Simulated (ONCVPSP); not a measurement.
# Changing the settings of an ONCV potential for Yb

One potential is built and tested. Then one design choice at a time is changed, to learn what it costs or gains.

Program: ONCVPSP 4.0.1. Reference atom: LDA (Perdew-Zunger), fully relativistic, spherical and spin-unpolarised. All values are calculated.

6 further runs of the same task are left out: 5 that didn't finish, 1 set aside as unsound or not needed.

## 1. The atom and the settings

The settings as typed:

```json
{
  "element": "ytterbium (Yb, Z = 70)",
  "type": "optimised norm-conserving Vanderbilt (ONCV)",
  "frozen core": "[Kr] 4d10 4f13",
  "valence charge": "11",
  "reference configuration": "5s2 5p6 5d1 6s2",
  "partial waves": "5s+6s: rc 2.15 bohr, ncon 4, nbas 9, qcut 5.7 1/bohr, 2 projectors; 5p: rc 2.15 bohr, ncon 3, nbas 7, qcut 7 1/bohr, 1 projector; 5d: rc 2.35 bohr, ncon 4, nbas 8, qcut 4.9 1/bohr, 2 projectors, debl 3.7 Ha",
  "local potential": "polynomial inside 1.85 bohr (lpopt 5, dvloc0 0 Ha)",
  "core correction": "not asked for"
}
```

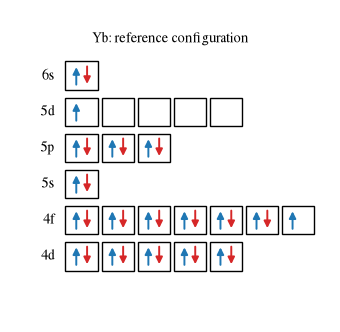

The outer shells as boxes. The arrows follow Hund's rule for the drawing; the calculation itself is spin-unpolarised.

An earlier all-electron run gives the scale for the radii.

All-electron outer shells of the reference configuration (LDA (Perdew-Zunger), scalar-relativistic, ld1.x):

```
shell  level (eV)  outermost node (bohr)  outermost maximum (bohr)
   5s      -59.47                   0.58                      1.07
   5p      -31.14                   0.62                      1.21
   4f       -9.80                      –                      0.48
   6s       -4.72                   1.44                      3.05
   5d       -2.03                   0.70                      1.87
   6p       -1.40                   1.76                      4.32
```

## 2. The first potential

File Yb.dat:

```
# ATOM AND REFERENCE CONFIGURATION
# atsym  z   nc   nv     iexc    psfile
  Yb 70.00   10    4        3      upf
#
#   n    l    f
    1    0    2.00
    2    0    2.00
    2    1    6.00
    3    0    2.00
    3    1    6.00
    3    2   10.00
    4    0    2.00
    4    1    6.00
    4    2   10.00
    4    3   13.00
    5    0    2.00
    5    1    6.00
    5    2    1.00
    6    0    2.00
#
# PSEUDOPOTENTIAL AND OPTIMIZATION
# lmax
    2
#
#   l,   rc,      ep,       ncon, nbas, qcut
    0    2.15    0.00    4    9    5.70
    1    2.15    0.00    3    7    7.00
    2    2.35    0.00    4    8    4.90
#
# LOCAL POTENTIAL
# lloc, lpopt,  rc(5),   dvloc0
    4    5    1.85    0.00
#
# VANDERBILT-KLEINMAN-BYLANDER PROJECTORs
# l, nproj, debl
    0    2    1.00
    1    1    3.40
    2    2    3.70
#
# MODEL CORE CHARGE
# icmod, fcfact, rcfact
    0    0.00    0.00
#
# LOG DERIVATIVE ANALYSIS
# epsh1, epsh2, depsh
   -4.00    5.00    0.02
#
# OUTPUT GRID
# rlmax, drl
    6.00    0.01
#
# TEST CONFIGURATIONS
# ncnf
    4
# nvcnf
#   n    l    f
    4
    5    0    2.00
    5    1    6.00
    5    2    1.00
    6    0    1.00
#
    4
    5    0    2.00
    5    1    6.00
    5    2    1.00
    6    0    0.00
#
    4
    5    0    2.00
    5    1    6.00
    5    2    0.00
    6    0    0.00
#
    5
    5    0    2.00
    5    1    6.00
    5    2    1.00
    6    0    0.00
    6    1    1.00
#
```

Started as:

```bash
$ oncvpspr.x < Yb.dat > Yb.out
```

The output, Yb.out (without the consistency checks and plot data):

```text
ONCVPSP  (Optimized Norm-Conservinng Vanderbilt PSeudopotential)
relativistic version 4.0.1

#   n    l    f        energy (Ha)
    1    0    2.00    -2.2461829D+03
    2    0    2.00    -3.8059758D+02
    2    1    6.00    -3.2469372D+02    -3.6312912D+02
    3    0    2.00    -8.5995982D+01
    3    1    6.00    -7.0122135D+01    -7.8276592D+01
    3    2   10.00    -5.5163994D+01    -5.6946796D+01
    4    0    2.00    -1.7122175D+01
    4    1    6.00    -1.2140623D+01    -1.3999371D+01
    4    2   10.00    -6.6565123D+00    -6.9958037D+00
    4    3   13.00    -3.3637875D-01    -3.8762654D-01
    5    0    2.00    -2.1807634D+00
    5    1    6.00    -1.0759108D+00    -1.3156635D+00
    5    2    1.00    -7.0227036D-02    -8.1954751D-02
    6    0    2.00    -1.7356291D-01

Reference configufation results
  iterations    34
  all-electron total energy (Ha)   -1.40671255D+04

Begin loop to  construct optimized pseudo wave functions
and semi-local pseudopoentials for all angular momenta

Calculating optimized projector #   1

 for l=   0

    Fraction of norm inside rc  0.977309
    Optimizing pswf for qcut=   5.70 a_B^-1,  ecut=  16.25 Ha
    Residual kinetic energy error=  1.73D-06 Ha

    Energy error per electron        Cutoff
         Ha          eV             Ha
         0.01000     0.27211        4.02
         0.00100     0.02721       10.07
         0.00010     0.00272       12.76
         0.00001     0.00027       14.63

Calculating optimized projector #   2

 for l=   0

    Fraction of norm inside rc  0.090410
    Optimizing pswf for qcut=   5.70 a_B^-1,  ecut=  16.25 Ha
    Residual kinetic energy error=  3.89D-06 Ha

    Energy error per electron        Cutoff
         Ha          eV             Ha
         0.01000     0.27211        3.18
         0.00100     0.02721        9.49
         0.00010     0.00272       12.88
         0.00001     0.00027       15.24

Calculating optimized projector #   1

 for l=   1

    Fraction of norm inside rc  0.901134
    Optimizing pswf for qcut=   7.00 a_B^-1,  ecut=  24.53 Ha
    Residual kinetic energy error=  5.97D-08 Ha

    Energy error per electron        Cutoff
         Ha          eV             Ha
         0.01000     0.27211        6.45
         0.00100     0.02721        8.45
         0.00010     0.00272       15.06
         0.00001     0.00027       18.69

Calculating optimized projector #   1

 for l=   1

    Fraction of norm inside rc  0.938399
    Optimizing pswf for qcut=   7.00 a_B^-1,  ecut=  24.53 Ha
    Residual kinetic energy error=  3.15D-08 Ha

    Energy error per electron        Cutoff
         Ha          eV             Ha
         0.01000     0.27211        8.00
         0.00100     0.02721       10.40
         0.00010     0.00272       12.31
         0.00001     0.00027       14.13

   Wellstate for l =  2  n =  8 kap= -3
     eigenvalue =   3.6298
     asymptotic potential =   4.1298
     half-point radius =  4.1672

Calculating optimized projector #   1

 for l=   2

    Fraction of norm inside rc  0.428793
    Optimizing pswf for qcut=   4.89 a_B^-1,  ecut=  11.96 Ha
    Residual kinetic energy error=  4.46D-05 Ha

    Energy error per electron        Cutoff
         Ha          eV             Ha
         0.01000     0.27211        6.73
         0.00100     0.02721        9.17
         0.00010     0.00272       11.35
         0.00001     0.00027       25.24

Calculating optimized projector #   2

 for l=   2

    Fraction of norm inside rc  0.172921
    Optimizing pswf for qcut=   4.89 a_B^-1,  ecut=  11.96 Ha
    Residual kinetic energy error=  2.50D-03 Ha

    Energy error per electron        Cutoff
         Ha          eV             Ha
         0.01000     0.27211        9.96
         0.00100     0.02721       14.19
         0.00010     0.00272       41.99
         0.00001     0.00027       54.42

   Wellstate for l =  2  n =  8 kap=  2
     eigenvalue =   3.6180

Calculating optimized projector #   1

 for l=   2

    Fraction of norm inside rc  0.468576
    Optimizing pswf for qcut=   4.89 a_B^-1,  ecut=  11.96 Ha
    Residual kinetic energy error=  6.55D-05 Ha

    Energy error per electron        Cutoff
         Ha          eV             Ha
         0.01000     0.27211        7.06
         0.00100     0.02721        9.49
         0.00010     0.00272       11.71
         0.00001     0.00027       32.97

Calculating optimized projector #   2

 for l=   2

    Fraction of norm inside rc  0.176084
    Optimizing pswf for qcut=   4.89 a_B^-1,  ecut=  11.96 Ha
    Residual kinetic energy error=  3.19D-03 Ha

    Energy error per electron        Cutoff
         Ha          eV             Ha
         0.01000     0.27211       10.27
         0.00100     0.02721       14.97
         0.00010     0.00272       46.14
         0.00001     0.00027       55.54

Construct Vanderbilt / Kleinmman-Bylander projectors

B matrix Hermiticity error, ll=  0  kap= -1
   1   2    2.0130D-04

  Orthonormal projector coefficients  4.8286E+00  7.1280E-01

B matrix Hermiticity error, ll=  2  kap= -3
   1   2    1.5220D-04

  Orthonormal projector coefficients -1.7849E+00  1.2966E+00

B matrix Hermiticity error, ll=  2  kap=  2
   1   2    1.6240D-04

  Orthonormal projector coefficients  2.1142E+00 -6.9112E-01

 Orthonormal scalar projector coefficients, l =  1
 -5.8575E-01  5.3921E-01

 Orthonormal spin-orbit projector coefficients, l =  1
  2.9278E+00  2.1575E-01

 Orthonormal scalar projector coefficients, l =  2
  1.5182E+00 -1.2402E+00 -3.2343E-03  1.5219E-03

 Orthonormal spin-orbit projector coefficients, l =  2
 -8.3689E-01  5.9305E-02  1.7738E-02 -4.6787E-03

Pseudoatom total energy  -41.359264

Diagnostic tests using Vanderbilt-Kleinman-Bylander pseudopotentials
  relativistic with J = L +/- 1/2 projectors

   l  kap   rcore       rmatch      e in        delta e    norm test   slope test

   0  -1   2.1528477   2.2182128  -2.1807634   0.0000028   1.0001023   1.0000892
   0  -1   2.1528477   2.2182128  -0.1735629   0.0000014   1.0000315   1.0000244

   1  -2   2.1528477   2.2182128  -1.0759108  -0.0000016   0.9999966   1.0000014
   1   1   2.1528477   2.2182128  -1.3156635  -0.0000004   0.9999971   0.9999934

   2  -3   2.3549572   2.4264588  -0.0702270  -0.0000011   1.0000061   1.0000106
   2   2   2.3549572   2.4264588  -0.0819548   0.0000021   1.0000137   0.9999934
   2  -3   2.3549572   2.4264588   3.6297730   0.0000283   1.0001121   1.0001121
   2   2   2.3549572   2.4264588   3.6155928   0.0000312   1.0001266   1.0001266

Diagnostic tests using Vanderbilt-Kleinman-Bylander pseudopotentials
  relativistic with scalar and spin-orbit non-local projectors

   l  kap   rcore       rmatch      e in        delta e    norm test   slope test

   0  -1   2.1528477   2.2182128  -2.1807634   0.0000028   1.0001023   1.0000892
   0  -1   2.1528477   2.2182128  -0.1735629   0.0000014   1.0000315   1.0000244

   1  -2   2.1528477   2.2182128  -1.0759108  -0.0000016   0.9999966   1.0000014
   1   1   2.1528477   2.2182128  -1.3156635  -0.0000004   0.9999971   0.9999934

   2  -3   2.3549572   2.4264588  -0.0702270  -0.0000011   1.0000061   1.0000106
   2   2   2.3549572   2.4264588  -0.0819548   0.0000021   1.0000137   0.9999934
   2  -3   2.3549572   2.4264588   3.6297730   0.0000283   1.0001121   1.0001121
   2   2   2.3549572   2.4264588   3.6155928   0.0000312   1.0001266   1.0001266

Ghost test for J = L + 1/2

 Testing for bound ghosts
   n   l    E NL Schr. Eq   E Basis Diag.   E Cutoff

   1   0       -2.180761       -2.180761     75.86
   2   0       -0.173562       -0.152516     75.86

   2   1       -1.075912       -1.075909     33.75

   3   2       -0.070228       -0.063490     62.00

 Testing for highly-localized positive-energy ghosts
       l    <radius>/rc     E Basis Diag.   E Cutoff

Ghost test for J = L - 1/2

 Testing for bound ghosts
   n   l    E NL Schr. Eq   E Basis Diag.   E Cutoff

   1   0       -2.180761       -2.180761     75.86
   2   0       -0.173562       -0.152516     75.86

   2   1       -1.315664       -1.315663     33.75

   3   2       -0.081953       -0.076585     62.00

 Testing for highly-localized positive-energy ghosts
       l    <radius>/rc     E Basis Diag.   E Cutoff

       1        0.675683       -0.465352     33.75  WARNING - GHOST(+)

Test configuration 0

   n   l kap    f        eae           eps        diff
   1   0  -1  2.0000-2246.18290469
   2   0  -1  2.0000 -380.59757617
   2   1  -2  4.0000 -324.69372499
   2   1   1  2.0000 -363.12911852
   3   0  -1  2.0000  -85.99598184
   3   1  -2  4.0000  -70.12213462
   3   1   1  2.0000  -78.27659236
   3   2  -3  6.0000  -55.16399424
   3   2   2  4.0000  -56.94679570
   4   0  -1  2.0000  -17.12217511
   4   1  -2  4.0000  -12.14062317
   4   1   1  2.0000  -13.99937083
   4   2  -3  6.0000   -6.65651228
   4   2   2  4.0000   -6.99580372
   4   3  -4  7.4286   -0.33637875
   4   3   3  5.5714   -0.38762654
   5   0  -1  2.0000   -2.18076345   -2.18076062    2.83E-06
   5   1  -2  4.0000   -1.07591084   -1.07591240   -1.56E-06
   5   1   1  2.0000   -1.31566352   -1.31566391   -3.95E-07
   5   2  -3  0.6000   -0.07022704   -0.07022814   -1.11E-06
   5   2   2  0.4000   -0.08195475   -0.08195264    2.11E-06
   6   0  -1  2.0000   -0.17356291   -0.17356152    1.40E-06

    Total energies and differences
      AE_ref= -1.40671255E+04  AE_tst= -1.40671255E+04  dif=  0.00E+00
      PS_ref= -4.13592638E+01  PS_tst= -4.13592638E+01  dif=  7.11E-14
      PSP excitation error= -7.11E-14

Test configuration 1

   n   l kap    f        eae           eps        diff
   1   0  -1  2.0000-2246.43331525
   2   0  -1  2.0000 -380.84649212
   2   1  -2  4.0000 -324.94269667
   2   1   1  2.0000 -363.37820043
   3   0  -1  2.0000  -86.24440590
   3   1  -2  4.0000  -70.37055922
   3   1   1  2.0000  -78.52504740
   3   2  -3  6.0000  -55.41241000
   3   2   2  4.0000  -57.19522064
   4   0  -1  2.0000  -17.37075341
   4   1  -2  4.0000  -12.38926142
   4   1   1  2.0000  -14.24796105
   4   2  -3  6.0000   -6.90515940
   4   2   2  4.0000   -7.24443915
   4   3  -4  7.4286   -0.58493343
   4   3   3  5.5714   -0.63620331
   5   0  -1  2.0000   -2.42966730   -2.43207447   -2.41E-03
   5   1  -2  4.0000   -1.32424416   -1.32563862   -1.39E-03
   5   1   1  2.0000   -1.56434815   -1.56603561   -1.69E-03
   5   2  -3  0.6000   -0.29696971   -0.29709577   -1.26E-04
   5   2   2  0.4000   -0.31120312   -0.31137953   -1.76E-04
   6   0  -1  1.0000   -0.38037710   -0.38017660    2.01E-04

    Total energies and differences
      AE_ref= -1.40671255E+04  AE_tst= -1.40668509E+04  dif=  2.75E-01
      PS_ref= -4.13592638E+01  PS_tst= -4.10847624E+01  dif=  2.75E-01
      PSP excitation error=  1.06E-04

Test configuration 2

   n   l kap    f        eae           eps        diff
   1   0  -1  2.0000-2246.72800774
   2   0  -1  2.0000 -381.13892475
   2   1  -2  4.0000 -325.23522353
   2   1   1  2.0000 -363.67090538
   3   0  -1  2.0000  -86.53566935
   3   1  -2  4.0000  -70.66182291
   3   1   1  2.0000  -78.81637846
   3   2  -3  6.0000  -55.70372388
   3   2   2  4.0000  -57.48655871
   4   0  -1  2.0000  -17.66236344
   4   1  -2  4.0000  -12.68102723
   4   1   1  2.0000  -14.53960602
   4   2  -3  6.0000   -7.19700371
   4   2   2  4.0000   -7.53624899
   4   3  -4  7.4286   -0.87655345
   4   3   3  5.5714   -0.92787252
   5   0  -1  2.0000   -2.72194312   -2.72828122   -6.34E-03
   5   1  -2  4.0000   -1.61434360   -1.61800628   -3.66E-03
   5   1   1  2.0000   -1.85559559   -1.86008017   -4.48E-03
   5   2  -3  0.6000   -0.55778061   -0.55787129   -9.07E-05
   5   2   2  0.4000   -0.57466688   -0.57491620   -2.49E-04
   6   0  -1  0.0000   -0.60472450   -0.60472450    0.00E+00

    Total energies and differences
      AE_ref= -1.40671255E+04  AE_tst= -1.40663586E+04  dif=  7.67E-01
      PS_ref= -4.13592638E+01  PS_tst= -4.05930377E+01  dif=  7.66E-01
      PSP excitation error=  6.78E-04

Test configuration 3

psatom_r: WARNING lschvkbb convergence error n,l,kap,iter=   3   2  -3

ea(ii),et,emin,emax -7.022814E-02 -7.725096E-02 -7.725096E-02 -7.725096E-02

psatom_r: WARNING lschvkbb convergence error n,l,kap,iter=   1   0  -1

ea(ii),et,emin,emax -2.191270E+00 -1.972143E+00 -1.972143E+00 -1.972143E+00

psatom_r: WARNING lschvkbb convergence error n,l,kap,iter=   2   1  -2

ea(ii),et,emin,emax -1.086070E+00 -9.774626E-01 -9.774626E-01 -9.774626E-01

psatom_r: WARNING lschvkbb convergence error n,l,kap,iter=   3   2  -3

ea(ii),et,emin,emax -7.022814E-02 -6.320533E-02 -6.320533E-02 -6.320533E-02

psatom_r: WARNING lschvkbb convergence error n,l,kap,iter=   2   0  -1

ea(ii),et,emin,emax -1.807334E-01 -1.626600E-01 -1.626600E-01 -1.626600E-01
run_config_r: WARNING for fully non-local PS atom,
 WARNING no output for configuration 4

Test configuration 4

psatom_r: WARNING lschvkbb convergence error n,l,kap,iter=   3   1   1

ea(ii),et,emin,emax -4.367089E-01 -4.803798E-01 -4.803798E-01 -4.803798E-01
run_config_r: WARNING for fully non-local PS atom,
 WARNING no output for configuration 5
```

Run time: 9.9 s. Hardware: 1 thread, shared host.

## 3. The configuration tests of the same run

2 tests gave no usable energy difference (5s2 5p6 5d0 6s0; 5s2 5p6 5d1 6s0 6p1).

Energies count from the reference configuration 5s2 5p6 5d1 6s2; the error is all-electron less pseudo.

| valence configuration | charge | ΔE all-electron (eV) | error AE − PS (meV) |
| --- | --- | --- | --- |
| 5s2 5p6 5d1 6s1 | +1 | 7.472 | +2.9 |
| 5s2 5p6 5d1 6s0 | +2 | 20.869 | +18 |

## 4. Logarithmic derivatives

Taken from the files of the generation run. The phase is arctan(r·R′/R) of the radial function R, unwrapped, with energies in Ha. A pole is an energy at which the radial function vanishes at the test radius. The pseudo phase is shifted by a multiple of π to meet the all-electron one at the reference energy. Levels narrower than the energy grid can be missing from the poles. The last column is the largest difference on the grid between −0.5 and +0.5 Ha.

| channel | radius (bohr) | reference (Ha) | poles AE | poles PS | window around the reference with phases within 0.05 rad (Ha) | largest difference near zero (rad) |
| --- | --- | --- | --- | --- | --- | --- |
| s | 2.18 | -0.17 | -2.04, 3.27 | -2.04, 3.31 | the whole range | 0.001 |
| p3/2 | 2.18 | -1.08 | -0.72, 4.57 | -0.72, 3.99 | below 1.0 | 0.003 |
| p1/2 | 2.18 | -1.32 | -1.06, 4.11 | -1.12, 0.33 | -1.5 to -1.1 | 2.670 |
| d5/2 | 2.38 | -0.07 | 0.66, 4.95 | 0.67, 4.96 | the whole range | 0.000 |
| d3/2 | 2.38 | -0.08 | 0.61, 4.85 | 0.61, 4.87 | the whole range | 0.000 |

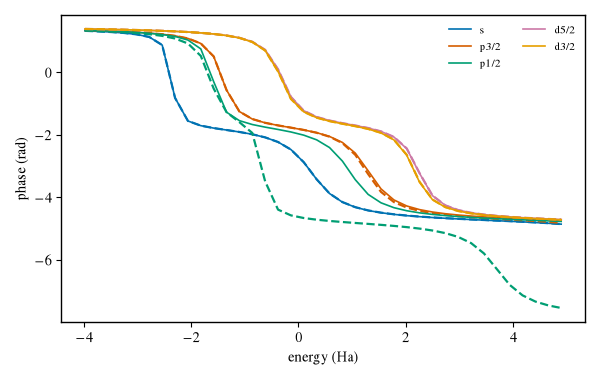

All-electron (solid) and pseudo (dashed) phases against energy.

## 5. Convergence and ghost test

From the same output: the cutoffs (Ha) at which the residual kinetic energy of the hardest occupied pseudo-wave falls to 1 and 0.1 mHa per electron are 10 Ha and 15 Ha.

The program's own ghost test: no bound ghost flagged; GHOST(+) flagged for p1/2 at -12.7 eV.

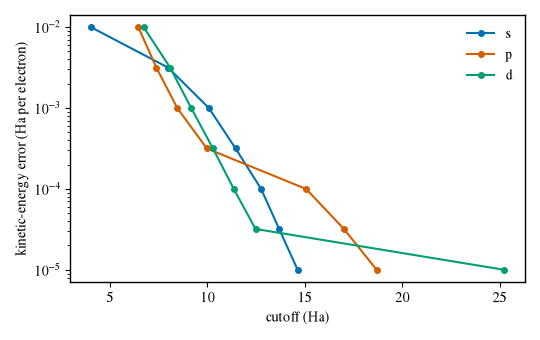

Convergence profile of the first projector's wave in each channel.

(Part 1 of 3 ends here.)
